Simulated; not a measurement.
## C2H9FN2Si: molecular dynamics (part 1 of 3)

The run: molecular dynamics of C2H9FN2Si, SMILES CN(CN)[SiH2]F. Method and program: RKS B3LYP-D4/STO-3G.

It belongs to a series of runs on one base structure; here: dynamics from the start. Figures and captions count atoms from 1; the log counts them from 0 in places.

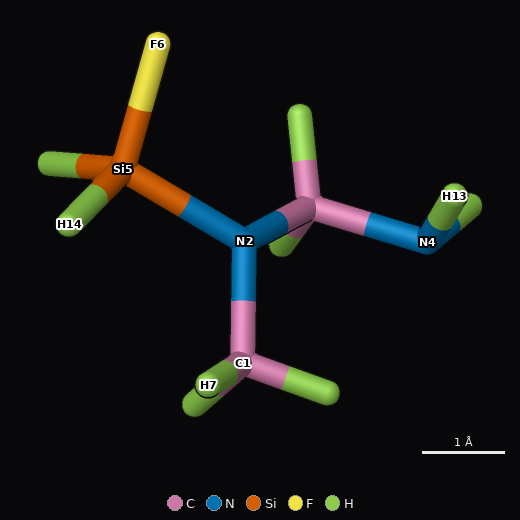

Fig. 1: The starting structure (stick view, seen at a tilt; atoms are numbered from 1 in the order of the input). Bond lengths as drawn: C–H 1.10 to 1.12 Å, C–N 1.49 to 1.53 Å, F–Si 1.64 Å, H–N 1.06 Å, H–Si 1.45 to 1.46 Å and N–Si 1.76 Å.

**Results in brief**

| quantity | value |
| --- | --- |
| outcome | finished |
| mean temperature over the second half | 147 K |
| trajectory | 166 steps, 83 fs |
| ensemble | nvt_nose_hoover |
| temperature in the input | 200.0 K |
| time step | 0.5 fs |
| potential energy (last step) | −15599.6173 eV |
| mean-field energy (last step) | −15599.1105 eV |
| largest force (length of the vector) (last step) | 2.399 eV/Å |
| hardware | 1 thread of Arm Neoverse V1, 24 GiB of memory available, shared host |
| wall time | 7.4 min |
| peak memory | 0.1 GiB |

So short a trajectory is not equilibrated.

**Input file**
```yaml
crystal:
  periodic: [false, false, false]
  atoms:
    - { symbol: C, position_ang: [-1.041548, -0.51747, 1.093986] }
    - { symbol: "N", position_ang: [-0.22788, 0.280947, 0.127179] }
    - { symbol: C, position_ang: [0.94125, -0.493142, -0.374726] }
    - { symbol: "N", position_ang: [1.859179, -0.819857, 0.798701] }
    - { symbol: Si, position_ang: [-1.080523, 1.287107, -1.042946] }
    - { symbol: F, position_ang: [-0.040393, 2.467632, -1.503541] }
    - { symbol: H, position_ang: [-1.777029, 0.139752, 1.590653] }
    - { symbol: H, position_ang: [-1.592642, -1.361267, 0.622482] }
    - { symbol: H, position_ang: [-0.365325, -0.942078, 1.857083] }
    - { symbol: H, position_ang: [1.437303, 0.121078, -1.164262] }
    - { symbol: H, position_ang: [0.664164, -1.473577, -0.834597] }
    - { symbol: H, position_ang: [2.719127, -1.254092, 0.349899] }
    - { symbol: H, position_ang: [2.219523, 0.12678, 1.117713] }
    - { symbol: H, position_ang: [-2.245871, 1.822446, -0.367913] }
    - { symbol: H, position_ang: [-1.491135, 0.565041, -2.240209] }
basis:
  gaussian: { orbitals: STO-3G }
hamiltonian:
  xc: b3lyp
  dispersion: d4
md:
  timestep: 0.5
  n_steps: 166
  ensemble: nvt_nose_hoover
  temperature: 200.0
  initial_velocities: maxwell_boltzmann
  seed: 347531
  nose_hoover: { tau: 50.0, chain_length: 1 }
scf:
  lower_state_search: "off"
```

Command:
```bash
dft run input.yaml --threads 1 --pin off --max-ram 2048MiB --backend cpu --events-out ev --progress --plain --runs-dir out
```

**Output**
```
Engine: dft, aarch64-unknown-linux-gnu
Functional definition: B3LYP
  parameter a0 = 0.2
  parameter ax = 0.72
  parameter ac = 0.81
  exchange = (1 - a0 - ax)*slater_x + ax*b88_x + a0*exact_x
  correlation = (1 - ac)*vwn_rpa_c + ac*lyp_c
these checks for a lower state are left out or cut short: stability, starts, cluster_reference, orbital_swaps, neighbouring_geometries, increment
639 factors; integrals over basis functions are off by at most 1.4e-5 eV
mean field evaluation 1: about -15596.5929 eV, gradient 2.9e1 eV
mean field evaluation 2: about -15596.6866 eV, gradient 3.0e1 eV
mean field evaluation 4: about -15599.3607 eV, gradient 4.1e-1 eV
mean field evaluation 8: about -15599.3037 eV, gradient 2.9e-2 eV
mean field -15599.30372075 eV, -573.2638381499 hartree, gradient 7.2e-6 eV, S^2 0.000000; 0 other end points of the search recorded, 0 dependent functions left out
the calculation of the forces begins
reference -15599.30393047 eV, -573.2638458570 hartree; 29, 29 occupied and 14, 14 virtual orbitals, 639 factors
md step     0: t =     0.00 fs  T =   200.0 K  F+E_penalty+E_count = -15599.81185975 eV  E_kin = 0.336076 eV  conserved = -15599.47578375 eV  (13 SCF iters)
these checks for a lower state are left out or cut short: stability, starts, cluster_reference, orbital_swaps, neighbouring_geometries, increment
639 factors; integrals over basis functions are off by at most 1.4e-5 eV
mean field evaluation 16: about -15599.3501 eV, gradient 5.9e-1 eV
mean field -15599.29155243 eV, -573.2633909723 hartree, gradient 2.1e-6 eV, S^2 0.000000; 0 other end points of the search recorded, 0 dependent functions left out
the calculation of the forces begins
reference -15599.29176225 eV, -573.2633986830 hartree; 29, 29 occupied and 14, 14 virtual orbitals, 639 factors
md step     1: t =     0.50 fs  T =   192.9 K  F+E_penalty+E_count = -15599.79960157 eV  E_kin = 0.324151 eV  conserved = -15599.47545041 eV  (19 SCF iters)
[... from here on the SCF iterations and repeated set-up lines of each step are left out, up to the last step ...]
md step     2: t =     1.00 fs  T =   174.1 K  F+E_penalty+E_count = -15599.76729275 eV  E_kin = 0.292499 eV  conserved = -15599.47479670 eV  (19 SCF iters)
md step     3: t =     1.50 fs  T =   149.3 K  F+E_penalty+E_count = -15599.72488928 eV  E_kin = 0.250844 eV  conserved = -15599.47405788 eV  (19 SCF iters)
md step     4: t =     2.00 fs  T =   125.2 K  F+E_penalty+E_count = -15599.68387187 eV  E_kin = 0.210457 eV  conserved = -15599.47344710 eV  (12 SCF iters)
md step     5: t =     2.50 fs  T =   107.6 K  F+E_penalty+E_count = -15599.65382981 eV  E_kin = 0.180780 eV  conserved = -15599.47311312 eV  (12 SCF iters)
md step     6: t =     3.00 fs  T =    99.4 K  F+E_penalty+E_count = -15599.64004766 eV  E_kin = 0.167036 eV  conserved = -15599.47311913 eV  (12 SCF iters)
md step     7: t =     3.50 fs  T =   100.7 K  F+E_penalty+E_count = -15599.64245841 eV  E_kin = 0.169183 eV  conserved = -15599.47344148 eV  (12 SCF iters)
md step     8: t =     4.00 fs  T =   108.5 K  F+E_penalty+E_count = -15599.65601008 eV  E_kin = 0.182275 eV  conserved = -15599.47398087 eV  (12 SCF iters)
md step     9: t =     4.50 fs  T =   117.9 K  F+E_penalty+E_count = -15599.67227911 eV  E_kin = 0.198049 eV  conserved = -15599.47457897 eV  (19 SCF iters)
md step    10: t =     5.00 fs  T =   123.5 K  F+E_penalty+E_count = -15599.68203412 eV  E_kin = 0.207466 eV  conserved = -15599.47504322 eV  (19 SCF iters)
md step    11: t =     5.50 fs  T =   121.2 K  F+E_penalty+E_count = -15599.67830737 eV  E_kin = 0.203738 eV  conserved = -15599.47518901 eV  (19 SCF iters)
md step    12: t =     6.00 fs  T =   110.2 K  F+E_penalty+E_count = -15599.65925717 eV  E_kin = 0.185121 eV  conserved = -15599.47490727 eV  (19 SCF iters)
md step    13: t =     6.50 fs  T =    93.1 K  F+E_penalty+E_count = -15599.62972662 eV  E_kin = 0.156397 eV  conserved = -15599.47424964 eV  (19 SCF iters)
md step    14: t =     7.00 fs  T =    76.1 K  F+E_penalty+E_count = -15599.60025754 eV  E_kin = 0.127845 eV  conserved = -15599.47347044 eV  (19 SCF iters)
md step    15: t =     7.50 fs  T =    66.2 K  F+E_penalty+E_count = -15599.58305067 eV  E_kin = 0.111292 eV  conserved = -15599.47294832 eV  (12 SCF iters)
md step    16: t =     8.00 fs  T =    68.2 K  F+E_penalty+E_count = -15599.58617917 eV  E_kin = 0.114531 eV  conserved = -15599.47297693 eV  (12 SCF iters)
md step    17: t =     8.50 fs  T =    81.6 K  F+E_penalty+E_count = -15599.60919914 eV  E_kin = 0.137142 eV  conserved = -15599.47355842 eV  (12 SCF iters)
md step    18: t =     9.00 fs  T =   101.4 K  F+E_penalty+E_count = -15599.64313347 eV  E_kin = 0.170473 eV  conserved = -15599.47439029 eV  (12 SCF iters)
md step    19: t =     9.50 fs  T =   120.2 K  F+E_penalty+E_count = -15599.67500166 eV  E_kin = 0.201958 eV  conserved = -15599.47506813 eV  (19 SCF iters)
md step    20: t =    10.00 fs  T =   131.5 K  F+E_penalty+E_count = -15599.69396095 eV  E_kin = 0.221013 eV  conserved = -15599.47532363 eV  (19 SCF iters)
md step    21: t =    10.50 fs  T =   132.8 K  F+E_penalty+E_count = -15599.69553129 eV  E_kin = 0.223167 eV  conserved = -15599.47512405 eV  (19 SCF iters)
md step    22: t =    11.00 fs  T =   125.5 K  F+E_penalty+E_count = -15599.68229944 eV  E_kin = 0.210830 eV  conserved = -15599.47462029 eV  (19 SCF iters)
md step    23: t =    11.50 fs  T =   113.8 K  F+E_penalty+E_count = -15599.66174112 eV  E_kin = 0.191234 eV  conserved = -15599.47403444 eV  (19 SCF iters)
md step    24: t =    12.00 fs  T =   103.0 K  F+E_penalty+E_count = -15599.64281439 eV  E_kin = 0.173133 eV  conserved = -15599.47356520 eV  (19 SCF iters)
md step    25: t =    12.50 fs  T =    97.4 K  F+E_penalty+E_count = -15599.63281721 eV  E_kin = 0.163712 eV  conserved = -15599.47333540 eV  (12 SCF iters)
md step    26: t =    13.00 fs  T =    99.1 K  F+E_penalty+E_count = -15599.63537197 eV  E_kin = 0.166577 eV  conserved = -15599.47338163 eV  (12 SCF iters)
md step    27: t =    13.50 fs  T =   107.8 K  F+E_penalty+E_count = -15599.64976987 eV  E_kin = 0.181082 eV  conserved = -15599.47366788 eV  (19 SCF iters)
md step    28: t =    14.00 fs  T =   120.7 K  F+E_penalty+E_count = -15599.67150325 eV  E_kin = 0.202827 eV  conserved = -15599.47410731 eV  (19 SCF iters)
md step    29: t =    14.50 fs  T =   133.9 K  F+E_penalty+E_count = -15599.69365824 eV  E_kin = 0.225029 eV  conserved = -15599.47458054 eV  (19 SCF iters)
md step    30: t =    15.00 fs  T =   143.1 K  F+E_penalty+E_count = -15599.70885999 eV  E_kin = 0.240441 eV  conserved = -15599.47495095 eV  (19 SCF iters)
md step    31: t =    15.50 fs  T =   144.9 K  F+E_penalty+E_count = -15599.71148227 eV  E_kin = 0.243546 eV  conserved = -15599.47508637 eV  (19 SCF iters)
md step    32: t =    16.00 fs  T =   138.4 K  F+E_penalty+E_count = -15599.69971565 eV  E_kin = 0.232586 eV  conserved = -15599.47490145 eV  (19 SCF iters)
md step    33: t =    16.50 fs  T =   125.4 K  F+E_penalty+E_count = -15599.67682055 eV  E_kin = 0.210772 eV  conserved = -15599.47441266 eV  (19 SCF iters)
md step    34: t =    17.00 fs  T =   110.6 K  F+E_penalty+E_count = -15599.65072418 eV  E_kin = 0.185851 eV  conserved = -15599.47378180 eV  (19 SCF iters)
md step    35: t =    17.50 fs  T =    99.7 K  F+E_penalty+E_count = -15599.63139566 eV  E_kin = 0.167516 eV  conserved = -15599.47328889 eV  (19 SCF iters)
md step    36: t =    18.00 fs  T =    97.1 K  F+E_penalty+E_count = -15599.62649864 eV  E_kin = 0.163188 eV  conserved = -15599.47320544 eV  (12 SCF iters)
md step    37: t =    18.50 fs  T =   103.6 K  F+E_penalty+E_count = -15599.63730298 eV  E_kin = 0.174097 eV  conserved = -15599.47361331 eV  (12 SCF iters)
md step    38: t =    19.00 fs  T =   115.5 K  F+E_penalty+E_count = -15599.65749898 eV  E_kin = 0.194162 eV  conserved = -15599.47432048 eV  (19 SCF iters)
md step    39: t =    19.50 fs  T =   126.6 K  F+E_penalty+E_count = -15599.67609716 eV  E_kin = 0.212765 eV  conserved = -15599.47497126 eV  (19 SCF iters)
md step    40: t =    20.00 fs  T =   130.9 K  F+E_penalty+E_count = -15599.68279638 eV  E_kin = 0.219881 eV  conserved = -15599.47526627 eV  (19 SCF iters)
md step    41: t =    20.50 fs  T =   125.3 K  F+E_penalty+E_count = -15599.67260261 eV  E_kin = 0.210565 eV  conserved = -15599.47511156 eV  (19 SCF iters)
md step    42: t =    21.00 fs  T =   111.0 K  F+E_penalty+E_count = -15599.64741936 eV  E_kin = 0.186558 eV  conserved = -15599.47461813 eV  (19 SCF iters)
md step    43: t =    21.50 fs  T =    92.2 K  F+E_penalty+E_count = -15599.61450288 eV  E_kin = 0.154859 eV  conserved = -15599.47400219 eV  (19 SCF iters)
md step    44: t =    22.00 fs  T =    74.1 K  F+E_penalty+E_count = -15599.58319813 eV  E_kin = 0.124587 eV  conserved = -15599.47347747 eV  (12 SCF iters)
md step    45: t =    22.50 fs  T =    61.7 K  F+E_penalty+E_count = -15599.56161274 eV  E_kin = 0.103724 eV  conserved = -15599.47318372 eV  (12 SCF iters)
md step    46: t =    23.00 fs  T =    57.6 K  F+E_penalty+E_count = -15599.55435110 eV  E_kin = 0.096868 eV  conserved = -15599.47316883 eV  (12 SCF iters)
md step    47: t =    23.50 fs  T =    62.1 K  F+E_penalty+E_count = -15599.56168018 eV  E_kin = 0.104372 eV  conserved = -15599.47340080 eV  (12 SCF iters)
md step    48: t =    24.00 fs  T =    73.0 K  F+E_penalty+E_count = -15599.57997287 eV  E_kin = 0.122744 eV  conserved = -15599.47379569 eV  (12 SCF iters)
md step    49: t =    24.50 fs  T =    86.8 K  F+E_penalty+E_count = -15599.60302599 eV  E_kin = 0.145929 eV  conserved = -15599.47424172 eV  (12 SCF iters)
md step    50: t =    25.00 fs  T =    99.4 K  F+E_penalty+E_count = -15599.62384857 eV  E_kin = 0.167064 eV  conserved = -15599.47462138 eV  (19 SCF iters)
md step    51: t =    25.50 fs  T =   107.3 K  F+E_penalty+E_count = -15599.63655306 eV  E_kin = 0.180342 eV  conserved = -15599.47483168 eV  (19 SCF iters)
md step    52: t =    26.00 fs  T =   108.7 K  F+E_penalty+E_count = -15599.63799122 eV  E_kin = 0.182641 eV  conserved = -15599.47480773 eV  (19 SCF iters)
md step    53: t =    26.50 fs  T =   103.8 K  F+E_penalty+E_count = -15599.62875192 eV  E_kin = 0.174504 eV  conserved = -15599.47454570 eV  (19 SCF iters)
md step    54: t =    27.00 fs  T =    95.3 K  F+E_penalty+E_count = -15599.61315927 eV  E_kin = 0.160139 eV  conserved = -15599.47412043 eV  (19 SCF iters)
md step    55: t =    27.50 fs  T =    87.0 K  F+E_penalty+E_count = -15599.59800605 eV  E_kin = 0.146168 eV  conserved = -15599.47368964 eV  (19 SCF iters)
md step    56: t =    28.00 fs  T =    82.8 K  F+E_penalty+E_count = -15599.59003334 eV  E_kin = 0.139146 eV  conserved = -15599.47345374 eV  (12 SCF iters)
md step    57: t =    28.50 fs  T =    84.9 K  F+E_penalty+E_count = -15599.59285844 eV  E_kin = 0.142599 eV  conserved = -15599.47354949 eV  (12 SCF iters)
md step    58: t =    29.00 fs  T =    92.3 K  F+E_penalty+E_count = -15599.60495101 eV  E_kin = 0.155084 eV  conserved = -15599.47393803 eV  (12 SCF iters)
md step    59: t =    29.50 fs  T =   101.6 K  F+E_penalty+E_count = -15599.62025334 eV  E_kin = 0.170793 eV  conserved = -15599.47440383 eV  (12 SCF iters)
md step    60: t =    30.00 fs  T =   108.7 K  F+E_penalty+E_count = -15599.63140642 eV  E_kin = 0.182618 eV  conserved = -15599.47469614 eV  (13 SCF iters)
md step    61: t =    30.50 fs  T =   110.6 K  F+E_penalty+E_count = -15599.63353398 eV  E_kin = 0.185773 eV  conserved = -15599.47468982 eV  (19 SCF iters)
md step    62: t =    31.00 fs  T =   107.0 K  F+E_penalty+E_count = -15599.62623280 eV  E_kin = 0.179759 eV  conserved = -15599.47443290 eV  (19 SCF iters)
md step    63: t =    31.50 fs  T =    99.9 K  F+E_penalty+E_count = -15599.61298545 eV  E_kin = 0.167862 eV  conserved = -15599.47407736 eV  (19 SCF iters)
md step    64: t =    32.00 fs  T =    92.3 K  F+E_penalty+E_count = -15599.59893975 eV  E_kin = 0.155060 eV  conserved = -15599.47377501 eV  (12 SCF iters)
md step    65: t =    32.50 fs  T =    86.7 K  F+E_penalty+E_count = -15599.58858911 eV  E_kin = 0.145765 eV  conserved = -15599.47361205 eV  (12 SCF iters)
md step    66: t =    33.00 fs  T =    84.8 K  F+E_penalty+E_count = -15599.58438502 eV  E_kin = 0.142445 eV  conserved = -15599.47359984 eV  (12 SCF iters)
md step    67: t =    33.50 fs  T =    86.5 K  F+E_penalty+E_count = -15599.58648190 eV  E_kin = 0.145328 eV  conserved = -15599.47370090 eV  (12 SCF iters)
md step    68: t =    34.00 fs  T =    91.0 K  F+E_penalty+E_count = -15599.59326048 eV  E_kin = 0.152883 eV  conserved = -15599.47386062 eV  (12 SCF iters)
md step    69: t =    34.50 fs  T =    96.8 K  F+E_penalty+E_count = -15599.60216241 eV  E_kin = 0.162623 eV  conserved = -15599.47402941 eV  (12 SCF iters)
md step    70: t =    35.00 fs  T =   102.3 K  F+E_penalty+E_count = -15599.61049844 eV  E_kin = 0.171904 eV  conserved = -15599.47417031 eV  (19 SCF iters)
md step    71: t =    35.50 fs  T =   106.2 K  F+E_penalty+E_count = -15599.61606088 eV  E_kin = 0.178528 eV  conserved = -15599.47426333 eV  (19 SCF iters)
md step    72: t =    36.00 fs  T =   107.8 K  F+E_penalty+E_count = -15599.61746887 eV  E_kin = 0.181099 eV  conserved = -15599.47430095 eV  (19 SCF iters)
md step    73: t =    36.50 fs  T =   106.6 K  F+E_penalty+E_count = -15599.61430465 eV  E_kin = 0.179181 eV  conserved = -15599.47427581 eV  (19 SCF iters)
md step    74: t =    37.00 fs  T =   103.2 K  F+E_penalty+E_count = -15599.60720837 eV  E_kin = 0.173395 eV  conserved = -15599.47417534 eV  (19 SCF iters)
md step    75: t =    37.50 fs  T =    98.5 K  F+E_penalty+E_count = -15599.59798563 eV  E_kin = 0.165521 eV  conserved = -15599.47400670 eV  (19 SCF iters)
md step    76: t =    38.00 fs  T =    94.2 K  F+E_penalty+E_count = -15599.58937931 eV  E_kin = 0.158231 eV  conserved = -15599.47383418 eV  (19 SCF iters)
md step    77: t =    38.50 fs  T =    91.7 K  F+E_penalty+E_count = -15599.58401565 eV  E_kin = 0.154053 eV  conserved = -15599.47376872 eV  (12 SCF iters)
md step    78: t =    39.00 fs  T =    91.5 K  F+E_penalty+E_count = -15599.58276747 eV  E_kin = 0.153819 eV  conserved = -15599.47387539 eV  (12 SCF iters)
md step    79: t =    39.50 fs  T =    92.7 K  F+E_penalty+E_count = -15599.58385668 eV  E_kin = 0.155837 eV  conserved = -15599.47409019 eV  (12 SCF iters)
md step    80: t =    40.00 fs  T =    93.3 K  F+E_penalty+E_count = -15599.58382349 eV  E_kin = 0.156807 eV  conserved = -15599.47425849 eV  (19 SCF iters)
md step    81: t =    40.50 fs  T =    91.6 K  F+E_penalty+E_count = -15599.57979532 eV  E_kin = 0.153953 eV  conserved = -15599.47426535 eV  (19 SCF iters)
md step    82: t =    41.00 fs  T =    87.3 K  F+E_penalty+E_count = -15599.57123646 eV  E_kin = 0.146706 eV  conserved = -15599.47411319 eV  (19 SCF iters)
md step    83: t =    41.50 fs  T =    81.4 K  F+E_penalty+E_count = -15599.56001262 eV  E_kin = 0.136813 eV  conserved = -15599.47389124 eV  (19 SCF iters)
md step    84: t =    42.00 fs  T =    75.7 K  F+E_penalty+E_count = -15599.54913860 eV  E_kin = 0.127183 eV  conserved = -15599.47369560 eV  (19 SCF iters)
md step    85: t =    42.50 fs  T =    71.7 K  F+E_penalty+E_count = -15599.54134933 eV  E_kin = 0.120511 eV  conserved = -15599.47357747 eV  (13 SCF iters)
md step    86: t =    43.00 fs  T =    70.5 K  F+E_penalty+E_count = -15599.53828923 eV  E_kin = 0.118468 eV  conserved = -15599.47353913 eV  (13 SCF iters)
md step    87: t =    43.50 fs  T =    72.3 K  F+E_penalty+E_count = -15599.54041456 eV  E_kin = 0.121572 eV  conserved = -15599.47355916 eV  (13 SCF iters)
md step    88: t =    44.00 fs  T =    77.0 K  F+E_penalty+E_count = -15599.54729460 eV  E_kin = 0.129460 eV  conserved = -15599.47361238 eV  (13 SCF iters)
```
